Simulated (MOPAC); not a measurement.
# C3H6O3 (SMILES COCOC=O) at AM1

Aim: the vertical ionisation energy of C3H6O3 at AM1, from 2 runs. 

The results are computed with MOPAC 23.2.5.

6 further runs of the same task are left out: 1 that didn't finish, 5 set aside as unsound or not needed.

## 1. The structure to begin with

C3H6O3 has 12 atoms, charge 0, and is taken as a singlet. SMILES: `COCOC=O`. The shape was relaxed beforehand at AM1. This is one conformer, not always the lowest.

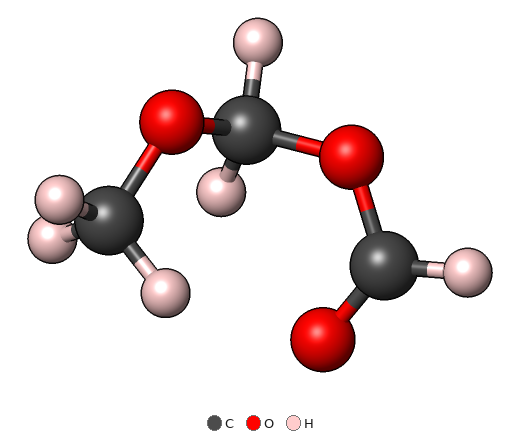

Viewed from a chosen angle; carbon dark grey, oxygen red, hydrogen pink.

## 2. Vibrational wavenumbers at AM1

Contents of c3h6o3.mop:

```
AM1 FORCE THERMO(200,600,200) THREADS=1 AUX(PRECISION=6)
C3H6O3

C -0.573447 1 -1.544695 1 -0.105294 1
O 0.552101 1 -0.946575 1 -0.735839 1
C 1.157429 1 0.087479 1 -0.008130 1
O 0.591965 1 1.288682 1 -0.530156 1
C -0.479527 1 1.855364 1 0.084136 1
O -0.958237 1 1.324169 1 1.084512 1
H -0.947260 1 -2.284815 1 -0.855537 1
H -1.352677 1 -0.776378 1 0.121860 1
H -0.258188 1 -2.060640 1 0.834748 1
H 2.232384 1 0.119190 1 -0.337404 1
H 1.019722 1 0.005901 1 1.099549 1
H -0.789569 1 2.782192 1 -0.432178 1
```

Run with:

```
$ mopac c3h6o3.mop
```

c3h6o3.out:

```text
MOPAC v23.2.5
AM1 CALCULATION RESULTS
[...]
           Empirical Formula: C3 H6 O3  =    12 atoms
      MOLECULAR POINT GROUP   :   C1
[...]
 DIPOLE           X         Y         Z       TOTAL
 POINT-CHG.     0.621     0.261    -0.101     0.681
 HYBRID        -0.206     0.270    -0.021     0.340
 SUM            0.415     0.531    -0.122     0.685
          GRADIENT NORM =   0.20395
[...]
          ZERO POINT ENERGY      61.014 KCAL/MOL
[...]
 FREQUENCY            56.55         C  1 -- O  2         +23.8% (846.0%)      0.0%
[...]
 FREQUENCY           106.42         C  1 -- H  9         +24.1% (548.9%)     31.9%
[...]
 FREQUENCY          3081.79         C  1 -- H  7         +51.6% ( 73.8%)     99.5%
[...]
 FREQUENCY          3103.06         C  3 -- H 10         +70.1% ( 82.9%)     98.0%
[...]
 FREQUENCY          3149.83         C  1 -- H  7         +47.5% ( 66.5%)     97.7%
[...]
 FREQUENCY          3174.34         C  5 -- H 12         +96.7% ( 99.9%)    100.0%
[...]
   TEMP. (K)   PARTITION FUNCTION   H.O.F.    ENTHALPY  HEAT CAPACITY ENTROPY
                                   KCAL/MOL   CAL/MOLE    CAL/K/MOL  CAL/K/MOL
 298.00  VIB.     0.4437D+02                  2393.2150    15.0390    15.5677
         ROT.     0.1364D+06                   888.2803     2.9808    26.4762
         INT.     0.6053D+07                  3281.4953    18.0198    42.0439
         TRA.     0.8265D+27                  1480.4672     4.9680    39.4043
         TOT.                     -139.448    4761.9625    22.9878    81.4482
 200.00  VIB.     0.1133D+02                  1143.2795    10.6271    10.5396
         ROT.     0.7500D+05                   596.1613     2.9808    25.2875
[...]
           FORCE CONSTANT IN CARTESIAN COORDINATES (Millidynes/A)
    ATOM   CHEMICAL       X               Y               Z
   NUMBER   SYMBOL  FORCE CONSTANT  FORCE CONSTANT  FORCE CONSTANT
      1       C        9.087512        8.727722        7.836278
      2       O        9.799265        8.369603        1.377776
      3       C        9.524235        9.661060        8.432844
      4       O        6.479343        3.899254        9.344558
      5       C       15.434388        5.547604       11.948537
      6       O       13.088552        2.420860        3.737200
      7       H        1.280099        5.024624        0.646481
      8       H        1.529915        1.853027        3.512246
      9       H        1.504785        1.381822        3.985682
     10       H        4.395657        0.871557        1.808733
[...]
 * JOB ENDED NORMALLY *
[...]
```

Wall time 0.32 s (1 thread of AMD EPYC 7R43 (Zen 3), shared host).

## 3. The doublet cation: the energy at AM1

Contents of job.mop:

```
AM1 DISP UHF CHARGE=1 1SCF THREADS=1 AUX(PRECISION=6)
C3H6O3, AM1

C     -0.573447 1    -1.544695 1    -0.105294 1
O      0.552101 1    -0.946575 1    -0.735839 1
C      1.157429 1     0.087479 1    -0.008130 1
O      0.591965 1     1.288682 1    -0.530156 1
C     -0.479527 1     1.855364 1     0.084136 1
O     -0.958237 1     1.324169 1     1.084512 1
H     -0.947260 1    -2.284815 1    -0.855537 1
H     -1.352677 1    -0.776378 1     0.121860 1
H     -0.258188 1    -2.060640 1     0.834748 1
H      2.232384 1     0.119190 1    -0.337404 1
H      1.019722 1     0.005901 1     1.099549 1
H     -0.789569 1     2.782192 1    -0.432178 1
```

Run with:

```
$ mopac job.mop
```

job.out (excerpt; [...] marks lines left out):

```text
MOPAC v23.2.5
AM1 CALCULATION RESULTS
[...]
           Empirical Formula: C3 H6 O3  =    12 atoms
      MOLECULAR POINT GROUP   :   C1
[...]
     SCF FIELD WAS ACHIEVED
[...]
                              SUM =        101.43179 KCAL/MOL = FINAL HEAT OF FORMATION
          TOTAL ENERGY            =      -1418.26179 EV
          ELECTRONIC ENERGY       =      -4793.08736 EV
          CORE-CORE REPULSION     =       3374.82557 EV
          COSMO AREA              =        119.37 SQUARE ANGSTROMS
          COSMO VOLUME            =        107.32 CUBIC ANGSTROMS
          IONIZATION POTENTIAL    =         16.615385 EV
          ALPHA SOMO LUMO (EV)    =        -16.660 -5.173
          BETA  SOMO LUMO (EV)    =        -16.615 -9.647
          NO. OF ALPHA ELECTRONS  =         18
          NO. OF BETA  ELECTRONS  =         17
          MOLECULAR WEIGHT        =         90.0786         POINT GROUP:  C1
[...]
                             CARTESIAN COORDINATES
   1    C       -0.573447000    -1.544695000    -0.105294000
[...]
              NET ATOMIC CHARGES AND DIPOLE CONTRIBUTIONS
  ATOM NO.   TYPE          CHARGE      No. of ELECS.   s-Pop       p-Pop
    1          C          -0.168869        4.1689     1.28163     2.88724
    2          O           0.147679        5.8523     1.87636     3.97596
    3          C           0.006085        3.9939     1.28079     2.71312
    4          O          -0.241978        6.2420     1.87545     4.36653
    5          C           0.270734        3.7293     1.28854     2.44073
    6          O          -0.317901        6.3179     1.91444     4.40346
    7          H           0.190200        0.8098     0.80980
    8          H           0.228682        0.7713     0.77132
    9          H           0.232612        0.7674     0.76739
   10          H           0.223127        0.7769     0.77687
   11          H           0.180703        0.8193     0.81930
   12          H           0.248927        0.7511     0.75107
 DIPOLE           X         Y         Z       TOTAL
 POINT-CHG.     0.516    -3.864    -0.856     3.991
 HYBRID        -0.041    -0.009     0.216     0.220
 SUM            0.474    -3.873    -0.640     3.954
[...]
                    (S**2)  =    0.756385
[...]
 * JOB ENDED NORMALLY *
[...]
```

Wall time 0.06 s (1 thread of AMD EPYC 7R43 (Zen 3), shared host).

## 4. What came out

Level: AM1.

| quantity | value |
| --- | --- |
| run 2, AM1: heat of formation | -139.4 kcal/mol |
| run 2, AM1: lowest harmonic wavenumber | 57 cm⁻¹ |
| run 2, AM1: highest harmonic wavenumber | 3174 cm⁻¹ |
| run 2, AM1: zero-point energy | 255.3 kJ/mol |
| doublet cation: total energy | -52.12016 Eh |
| doublet cation: HOMO energy (over α and β) | -16.61 eV |
| doublet cation: LUMO energy (over α and β) | -9.65 eV |
| doublet cation: heat of formation | 101.4 kcal/mol |
| doublet cation: ⟨S²⟩ | 0.756 |
| vertical ionisation energy (to the doublet cation) | 10.446 eV |

In words: Removing an electron at fixed nuclei costs 10.45 eV (241 kcal/mol). All 30 modes (run 2, AM1) are real, so the shape is a minimum at this level.
